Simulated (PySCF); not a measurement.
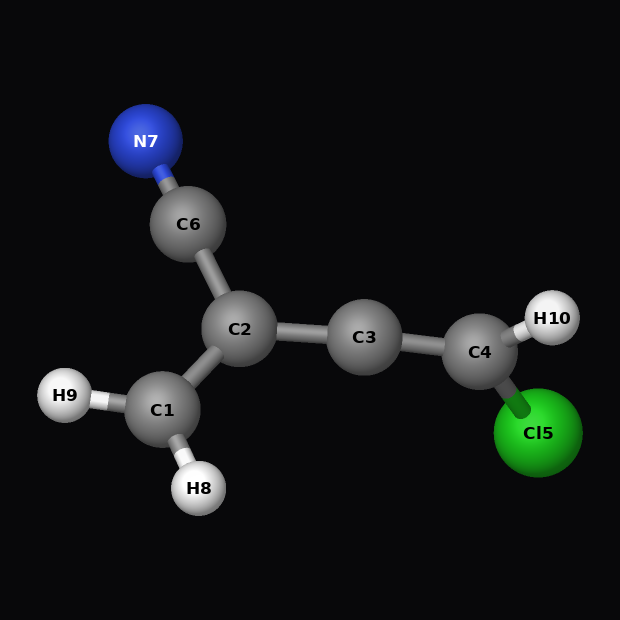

The species is neutral and a spin doublet. The computed structure is the end point of a GFN2-xTB optimisation. No frequency run is at hand to confirm it as a minimum. Computed with UKS B3LYP, pcH-1 on C Cl H N, non-relativistic (PySCF 2.14.0). Fermi-contact and spin-dipolar terms alone, no spin-orbit part.

**Which nucleus has the largest dipolar (anisotropic) hyperfine coupling?**

13C at C1: principal values −52.1, −50.6, 102.7 MHz.

List the isotropic and dipolar parts for the nuclei with the largest dipolar parts, one of each equivalent set.

```csv
atom,isotope,a_iso (MHz),dipolar part (MHz)
C1,13C,59.1,"−52.1, −50.6, 102.7"
C3,13C,66.2,"−55.9, −41.6, 97.5"
Cl5,35Cl,28.7,"−19.3, −16.5, 35.8"
C2,13C,−50.6,"−29.3, 11.6, 17.7"
H9,1H,−42.7,"−25.2, −0.9, 26.1"
H8,1H,−41.1,"−21.8, −2.2, 23.9"
C4,13C,−17.0,"−10.3, 1.3, 9.1"
H10,1H,70.8,"−3.9, −1.3, 5.2"
```

Timing: the PySCF run behind this (10 atoms in its input) needed 43 s on one thread of Arm Neoverse V1, with a peak memory of 0.79 GiB. The host was shared with other jobs, which can slow a run.
